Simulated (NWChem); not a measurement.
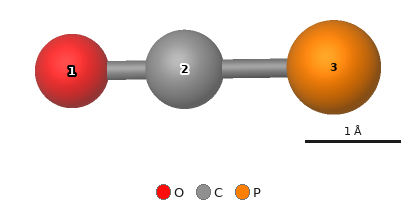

Fig. 1: The input geometry (ball-and-stick view, seen at a tilt; atoms are numbered from 1 in the order of the input).

**NMR shielding calculation of COP (charge −1) (part 1 of 3)**

The run: NMR shielding calculation of COP, charge −1. Method and program: KT1 (NWChem form)/6-311G, RKS (NWChem 7.3.0).

The geometry comes from this level: GFN2-xTB.

### Input file
```
start job
memory 2200 mb
charge -1
geometry noautosym nocenter noautoz
  O     0.777240    0.927660    0.529290
  C     0.076510    0.090600    0.052160
  P    -0.853750   -1.018250   -0.581450
end
basis spherical bse
  O library 6-311G
  C library 6-311G
  P library 6-311G
end
dft
  xc kt1
  grid medium
  convergence energy 1e-07
  mulliken
end
property
  shielding
end
task dft property
```

Hardware: 1 thread of AMD EPYC (Zen 5), 16 GiB of memory available, shared host.

Launch command:
```bash
nwchem job.nw > job.out
```

### What the program printed
```
Northwest Computational Chemistry Package (NWChem) 7.3.0
             --------------------------------------------------------

           Job information
           ---------------

    nwchem branch   = 7.3.0
    use scalapack   = T
    input           = job.nw
    prefix          = job.
    data base       = ./job.db
    status          = startup
    nproc           =        1

           Memory information
           ------------------

    heap     =     72089598 doubles =      550.0 Mbytes
    stack    =     72089595 doubles =      550.0 Mbytes
    global   =    144179200 doubles =     1100.0 Mbytes (distinct from heap & stack)
    total    =    288358393 doubles =     2200.0 Mbytes
    verify   = yes
    hardfail = no

           Directory information
           ---------------------

  0 permanent = .
  0 scratch   = .

                                NWChem Input Module
                                -------------------

 Scaling coordinates for geometry "geometry" by  1.889725989
 (inverse scale =  0.529177249)

                             Geometry "geometry" -> ""
                             -------------------------

 Output coordinates in angstroms (scale by  1.889725989 to convert to a.u.)

  No.       Tag          Charge          X              Y              Z
 ---- ---------------- ---------- -------------- -------------- --------------
    1 O                    8.0000     0.77724000     0.92766000     0.52929000
    2 C                    6.0000     0.07651000     0.09060000     0.05216000
    3 P                   15.0000    -0.85375000    -1.01825000    -0.58145000

      Atomic Mass
      -----------

      O                 15.994910
      C                 12.000000
      P                 30.973760

 Effective nuclear repulsion energy (a.u.)      74.3769912982

            Nuclear Dipole moment (a.u.)
            ----------------------------
        X                 Y               Z
 ---------------- ---------------- ----------------
   -11.5826408100   -13.8117615862    -7.8886044475

            XYZ format geometry
            -------------------
     3
 geometry
 O                     0.77724000     0.92766000     0.52929000
 C                     0.07651000     0.09060000     0.05216000
 P                    -0.85375000    -1.01825000    -0.58145000

 ==============================================================================
                                internuclear distances
 ------------------------------------------------------------------------------
       center one      |      center two      | atomic units |  angstroms
 ------------------------------------------------------------------------------
    2 C                |   1 O                |     2.25135  |     1.19136
    3 P                |   2 C                |     2.98576  |     1.58000
 ------------------------------------------------------------------------------
                         number of included internuclear distances:          2
 ==============================================================================

 ==============================================================================
                                 internuclear angles
 ------------------------------------------------------------------------------
        center 1       |       center 2       |       center 3       |  degrees
 ------------------------------------------------------------------------------
    1 O                |   2 C                |   3 P                |   179.94
 ------------------------------------------------------------------------------
                            number of included internuclear angles:          1
 ==============================================================================

                      Basis "ao basis" -> "" (spherical)
                      -----
  [basis functions not shown]

 Summary of "ao basis" -> "" (spherical)
 ------------------------------------------------------------------------------
       Tag                 Description            Shells   Functions and Types
 ---------------- ------------------------------  ------  ---------------------
 O                           6-311G                  7       13   4s3p
 C                           6-311G                  7       13   4s3p
 P                           6-311G                 11       21   6s5p

                              NWChem Property Module
                              ----------------------

  itol2e modified to match energy
  convergence criterion.

                                 NWChem DFT Module
                                 -----------------

 Summary of "ao basis" -> "ao basis" (spherical)
 ------------------------------------------------------------------------------
       Tag                 Description            Shells   Functions and Types
 ---------------- ------------------------------  ------  ---------------------
 O                           6-311G                  7       13   4s3p
 C                           6-311G                  7       13   4s3p
 P                           6-311G                 11       21   6s5p

  Caching 1-el integrals
  itol2e modified to match energy
  convergence criterion.

            General Information
            -------------------
          SCF calculation type: DFT
          Wavefunction type:  closed shell.
          No. of atoms     :     3
          No. of electrons :    30
           Alpha electrons :    15
            Beta electrons :    15
          Charge           :    -1
          Spin multiplicity:     1
          Use of symmetry is: off; symmetry adaption is: off
          Maximum number of iterations:  50
          AO basis - number of functions:    47
                     number of shells:    25
          Convergence on energy requested:  1.00D-07
          Convergence on density requested:  1.00D-05
          Convergence on gradient requested:  5.00D-04

              XC Information
              --------------
                        Slater Exchange Functional  1.000 local
                           KT1 gradient correction  1.000 non-local
            Perdew 1991 LDA Correlation Functional  1.000 local

             Grid Information
             ----------------
          Grid used for XC integration:  fine
          Radial quadrature: Mura-Knowles
          Angular quadrature: Lebedev.
          Tag              B.-S. Rad. Rad. Pts. Rad. Cut. Ang. Pts.
          ---              ---------- --------- --------- ---------
          O                   0.60       70          10.0       590
          C                   0.70       70           8.0       590
          P                   1.00      123           8.0       770
          Grid pruning is: on
          Number of quadrature shells:   263
          Spatial weights used:  Erf1

          Convergence Information
          -----------------------
          Convergence aids based upon iterative change in
          total energy or number of iterations.
          Levelshifting, if invoked, occurs when the
          HOMO/LUMO gap drops below (HL_TOL):  1.00D-02
          DIIS, if invoked, will attempt to extrapolate
          using up to (NFOCK): 10 stored Fock matrices.

                    Damping( 0%)  Levelshifting(0.5)       DIIS
                  --------------- ------------------- ---------------
          dE  on:    start            ASAP                start
          dE off:    2 iters         50 iters            50 iters

      Screening Tolerance Information
      -------------------------------
          Density screening/tol_rho:  1.00D-11
          AO Gaussian exp screening on grid/accAOfunc:  16
          CD Gaussian exp screening on grid/accCDfunc:  20
          XC Gaussian exp screening on grid/accXCfunc:  20
          Schwarz screening/accCoul:  1.00D-08

      Superposition of Atomic Density Guess
      -------------------------------------

 Sum of atomic energies:        -453.09368340

 Renormalizing density from      29.00 to     30

      Non-variational initial energy
      ------------------------------

 Total energy =    -463.443508
 1-e energy   =    -799.021077
 2-e energy   =     261.200578
 HOMO         =       0.088444
 LUMO         =       0.366780

   Time after variat. SCF:      0.1

     ---------------------------------------------
      Total Density - Mulliken Population Analysis
     ---------------------------------------------

    Atom       Charge   Shell Charges
 -----------   ------   -------------------------------------------------------
    1 O    8     8.71   1.08  0.92  0.88  0.98  2.05  0.88  1.91
    2 C    6     5.38   1.10  0.89  0.38  0.77  1.06  0.47  0.71
    3 P   15    15.91   0.79  1.18  0.88  1.10  0.75  1.12  1.92  3.92  0.53  1.78  1.93
   Time prior to 1st pass:      0.1

 Grid_pts file          = ./job.gridpts.0
 Record size in doubles =  12289        No. of grid_pts per rec  =   3070
 Max. records in memory =     74        Max. recs in file   = *********

           Memory utilization after 1st SCF pass:
           Heap Space remaining (MW):       37.62            37623046
          Stack Space remaining (MW):       72.09            72089188

   convergence    iter        energy       DeltaE   RMS-Dens  Diis-err    time
 ---------------- ----- ----------------- --------- --------- ---------  ------
 d= 0,ls=0.0,diis     1   -457.5600800429 -5.32D+02  4.71D-02  1.23D+01     0.2
 d= 0,ls=0.0,diis     2   -457.1699223600  3.90D-01  5.65D-02  5.41D+00     0.3
 d= 0,ls=0.0,diis     3   -457.2644982763 -9.46D-02  4.59D-02  2.90D+00     0.4
 d= 0,ls=0.0,diis     4   -457.7349226297 -4.70D-01  1.75D-02  6.88D-01     0.6
 d= 0,ls=0.0,diis     5   -457.7794271599 -4.45D-02  7.96D-03  5.51D-01     0.7
 d= 0,ls=0.0,diis     6   -457.8344392139 -5.50D-02  1.91D-03  2.19D-02     0.8
  Resetting Diis
 d= 0,ls=0.0,diis     7   -457.8367487065 -2.31D-03  6.14D-04  1.30D-03     0.9
 d= 0,ls=0.0,diis     8   -457.8369688551 -2.20D-04  3.23D-04  2.23D-05     1.0
 d= 0,ls=0.0,diis     9   -457.8369410000  2.79D-05  2.49D-04  1.86D-04     1.1
 d= 0,ls=0.0,diis    10   -457.8369708083 -2.98D-05  4.46D-05  1.60D-05     1.3
 d= 0,ls=0.0,diis    11   -457.8369726952 -1.89D-06  1.10D-05  4.30D-07     1.4
 d= 0,ls=0.0,diis    12   -457.8369727443 -4.92D-08  1.54D-06  4.92D-09     1.5

         Total DFT energy =     -457.836972744340
      One electron energy =     -781.208476759153
           Coulomb energy =      289.727639849140
    Exchange-Corr. energy =      -40.733127132502
 Nuclear repulsion energy =       74.376991298174

 Numeric. integr. density =       29.999999867159

     Total iterative time =      1.4s

                       DFT Final Molecular Orbital Analysis
                       ------------------------------------

 Vector    1  Occ=2.000000D+00  E=-7.648676D+01
              MO Center= -8.5D-01, -1.0D+00, -5.8D-01, r^2= 4.0D-03
   Bfn.  Coefficient  Atom+Function         Bfn.  Coefficient  Atom+Function
  ----- ------------  ---------------      ----- ------------  ---------------
    28      0.642445  3 P  s                 27      0.423405  3 P  s

 Vector    2  Occ=2.000000D+00  E=-1.885878D+01
              MO Center=  7.8D-01,  9.3D-01,  5.3D-01, r^2= 1.5D-02
   Bfn.  Coefficient  Atom+Function         Bfn.  Coefficient  Atom+Function
  ----- ------------  ---------------      ----- ------------  ---------------
     1      0.564203  1 O  s                  2      0.459172  1 O  s

 Vector    3  Occ=2.000000D+00  E=-9.985272D+00
              MO Center=  7.7D-02,  9.1D-02,  5.2D-02, r^2= 2.7D-02
   Bfn.  Coefficient  Atom+Function         Bfn.  Coefficient  Atom+Function
  ----- ------------  ---------------      ----- ------------  ---------------
    14      0.580875  2 C  s                 15      0.448688  2 C  s

 Vector    4  Occ=2.000000D+00  E=-6.133233D+00
              MO Center= -8.5D-01, -1.0D+00, -5.8D-01, r^2= 8.9D-02
   Bfn.  Coefficient  Atom+Function         Bfn.  Coefficient  Atom+Function
  ----- ------------  ---------------      ----- ------------  ---------------
    30      0.585031  3 P  s                 29      0.525721  3 P  s
    28     -0.313183  3 P  s                 27     -0.121108  3 P  s
    31      0.052399  3 P  s

 Vector    5  Occ=2.000000D+00  E=-4.304034D+00
              MO Center= -8.6D-01, -1.0D+00, -5.8D-01, r^2= 8.3D-02
   Bfn.  Coefficient  Atom+Function         Bfn.  Coefficient  Atom+Function
  ----- ------------  ---------------      ----- ------------  ---------------
    37      0.479412  3 P  py                36      0.402953  3 P  px
    34      0.285579  3 P  py                38      0.274528  3 P  pz
    33      0.240033  3 P  px                35      0.163532  3 P  pz
    40      0.034510  3 P  py                39      0.029005  3 P  px
```

Timing: the NWChem run behind this (3 atoms in its input) took 3.9 s (wall time) on one thread of AMD EPYC 9R45 (Zen 5). The machine was shared, so the time is rough.
